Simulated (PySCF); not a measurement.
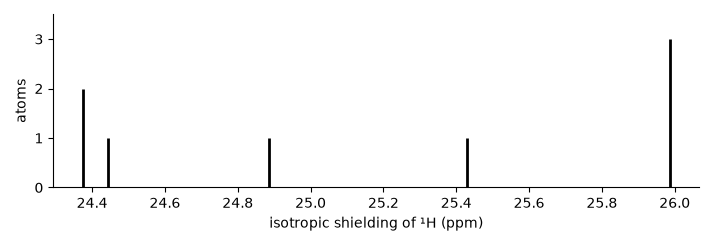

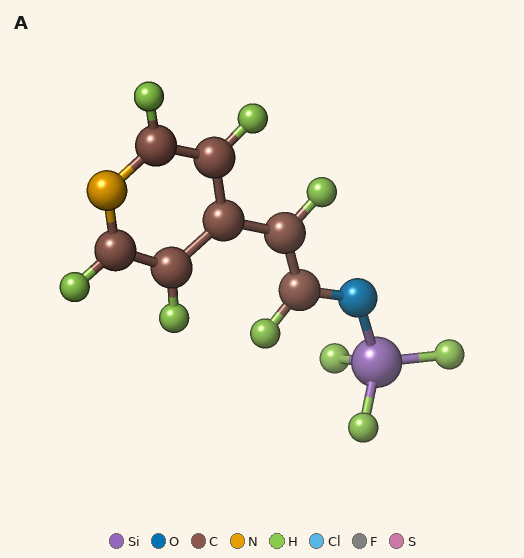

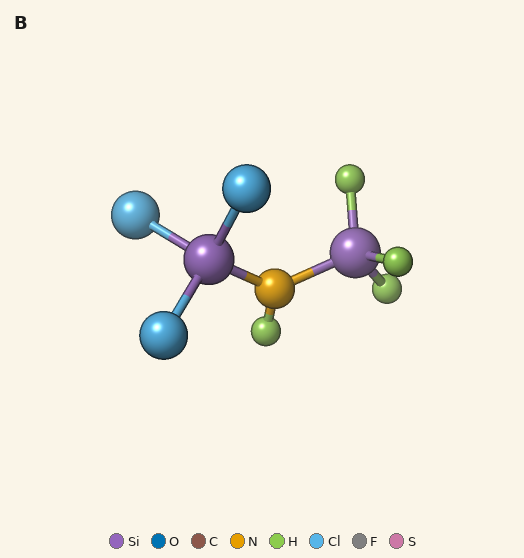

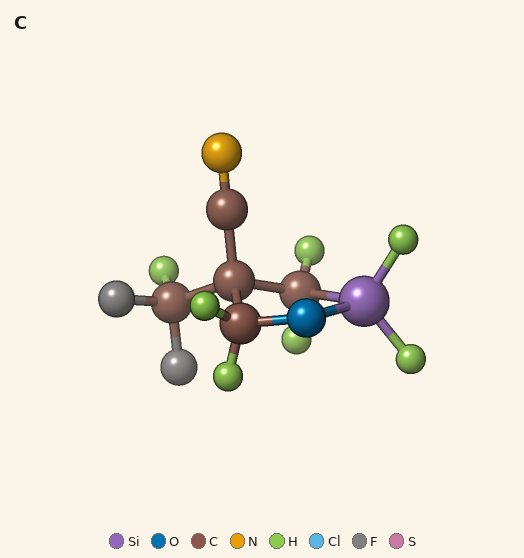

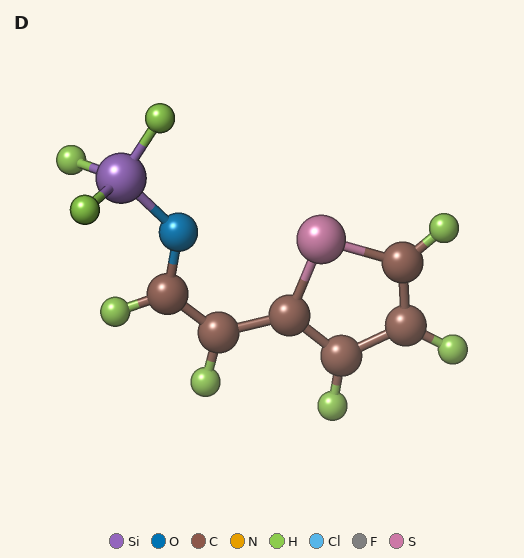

The sticks are computed shieldings of one of the molecules, for one fixed geometry (PBE0-D3(BJ)/def2-SVP) with near-equal lines merged to their mean. Low shielding means a high chemical shift. Method: GIAO KT2/pcSseg-1 NMR shielding, non-relativistic, gas phase (PySCF 2.14.0).

**Match the spectrum to a structure.**

D, `[SiH3]O/C=C\c1cccs1`. Its 8 H atoms give lines at 24.37 (2 atoms), 24.44, 24.89, 25.43, 25.99 (3 atoms) ppm.

Timing: 4 timed runs behind this (KT2/pcSseg-1 NMR shielding; inputs of 10 to 19 atoms) took 21 to 68 s of wall time each, on one thread of Arm Neoverse V1. The hosts were shared with other jobs, which can slow a run.
